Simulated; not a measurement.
CH$_{11}$AlBInSi$_{2}$

```yaml
atoms:
  - { symbol: B, position_ang: [-0.5592, -1.6252, 0.6708] }
  - { symbol: Si, position_ang: [1.1193, -0.5028, 0.8934] }
  - { symbol: Al, position_ang: [2.6820, -0.7600, -0.9422] }
  - { symbol: Si, position_ang: [0.2398, 1.6591, 0.6387] }
  - { symbol: C, position_ang: [-1.0764, 1.5292, -0.7063] }
  - { symbol: In, position_ang: [-2.2353, -0.2366, -0.4118] }
  - { symbol: H, position_ang: [-0.8255, -1.6878, -0.5690] }
  - { symbol: H, position_ang: [-0.5770, -2.7658, 1.0412] }
  - { symbol: H, position_ang: [1.7463, -0.5999, 2.2455] }
  - { symbol: H, position_ang: [2.0755, -0.5951, -2.4125] }
  - { symbol: H, position_ang: [4.2447, -1.0344, -0.8208] }
  - { symbol: H, position_ang: [-0.4515, 2.0672, 1.9005] }
  - { symbol: H, position_ang: [1.2047, 2.7482, 0.3016] }
  - { symbol: H, position_ang: [-0.5994, 1.4019, -1.6841] }
  - { symbol: H, position_ang: [-1.7220, 2.4078, -0.7592] }
  - { symbol: H, position_ang: [-1.5098, -1.0592, 1.3002] }
  - { symbol: H, position_ang: [-3.7562, -0.9466, -0.6860] }
```

Geometry: PBE0-D4/def2-TZVP; core potentials replace the inner electrons of In.

These are results of an electronic-structure code, RKS PBE0-D4/def2-TZVPP, not measurements.

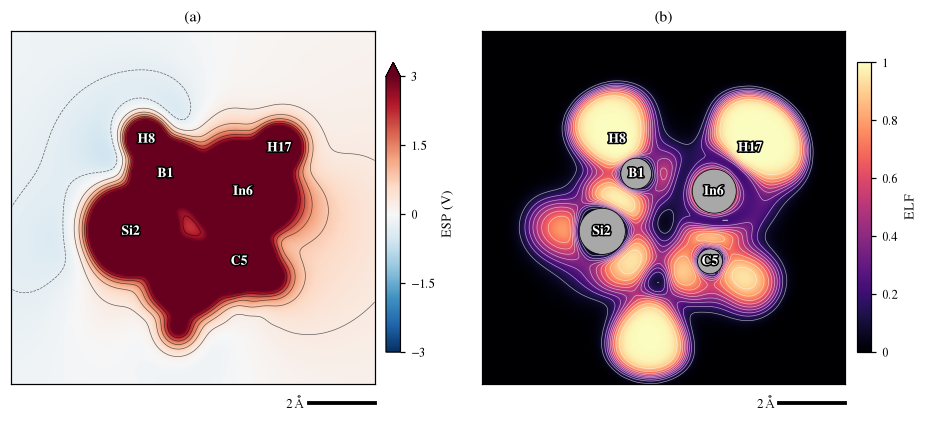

Figure 1. (a) molecular electrostatic potential; (b) ELF on the plane of atoms C5, In6 and H17. Grey discs cover the atomic cores in the ELF map.

### What do the fields say about this system?

The section cuts through B, Si, C, In and H sites. Si–B (2.03 Å): the ELF peaks at about 1 between the atoms, as expected for a covalent bond. C–In (2.13 Å): the ELF peaks at about 0.85 in the valence shell of C, 0.7 Å from its nucleus, and drops to about 0.20 between the two atoms. In–B (2.43 Å): the ELF is about 0.20 at the midpoint. In this plane, outside the dense part of the molecule, the potential is most negative (−0.6 V) near H8.

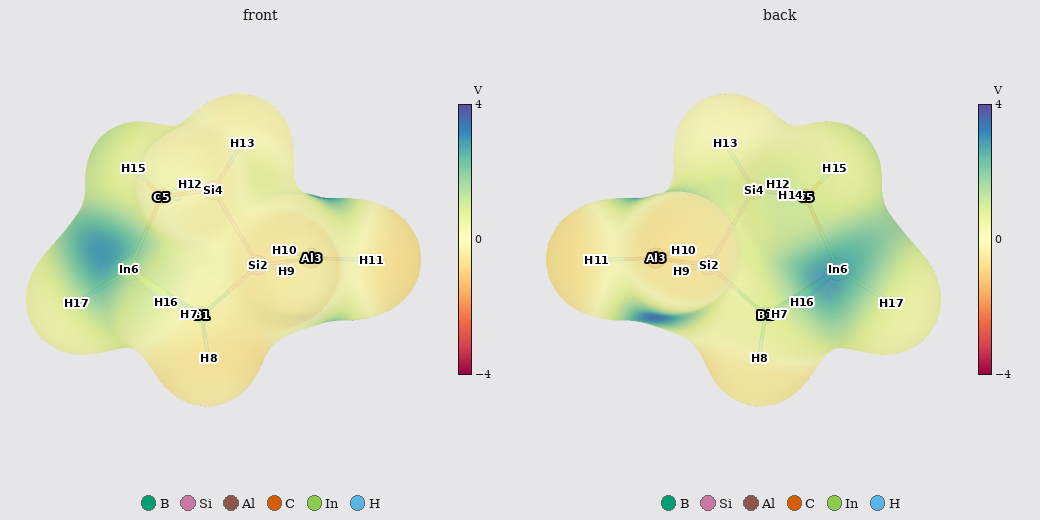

Figure 2. The molecular electrostatic potential painted on the density surface at 0.002 e/bohr³, seen from the front and from behind; red is negative and blue positive.

### Which sites attract a positive test charge, and which a negative one?

A positive charge is drawn to the negative regions and a negative charge to the positive ones. The most negative region (about −0.6 V) lies over H8, H10 and H11, the most positive (about +3.2 V) over Al3.

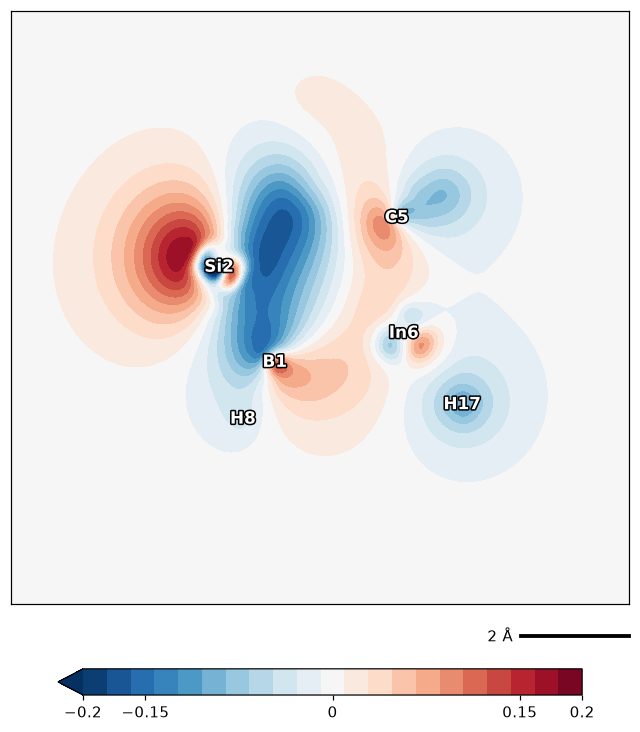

Figure 3. One frontier orbital on the plane of atoms Si2, B1 and H8 (values in Å⁻³ᐟ²; the overall sign is arbitrary).

### Which orbital is it: HOMO or LUMO?

The HOMO, at −6.78 eV. Its weight (Hirshfeld) is mainly on Si2 (about 35 %), Al3 (about 25 %), Si4 (about 10 %) and H11 (about 5 %).

Timing: the PBE0-D4/def2-TZVPP single point behind this (17 atoms in its input) took 4 s on one NVIDIA H100 GPU, with 2 threads of AMD EPYC 7R13. The command was `dft run in.yaml --threads 2 --pin off --events-out ev --progress --plain --max-ram 22528MiB --backend cuda --devices 0, --max-vram 18GiB`. The host and GPU were shared, and the program was a development build.
